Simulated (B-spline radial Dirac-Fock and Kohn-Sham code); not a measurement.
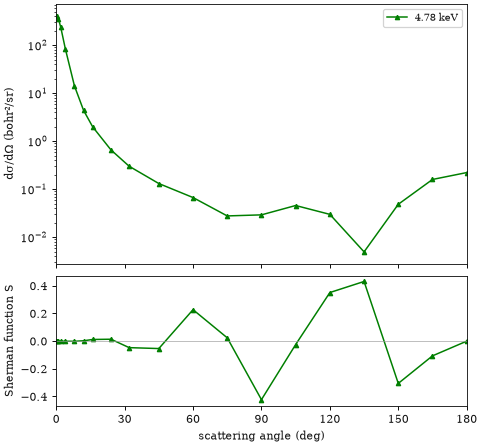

Differential cross section for elastic electron scattering and the Sherman function against angle at 4.78 keV, computed at the marked angles. The figure is for atomic Mc. Level of theory: Dirac partial waves in the static Dirac–Fock field with Furness–McCarthy exchange, no polarisation or absorption; calculated with a B-spline radial atomic code.

At 4.78 keV the cross section is 416 bohr²/sr at 0°, 0.029 at 90° and 0.22 at 180°, with minima near 75° and 135°; among the marked angles the Sherman function is largest in size at 135° (0.43), though it can peak far more sharply between them at a deep minimum; the integral is 6.44 bohr².
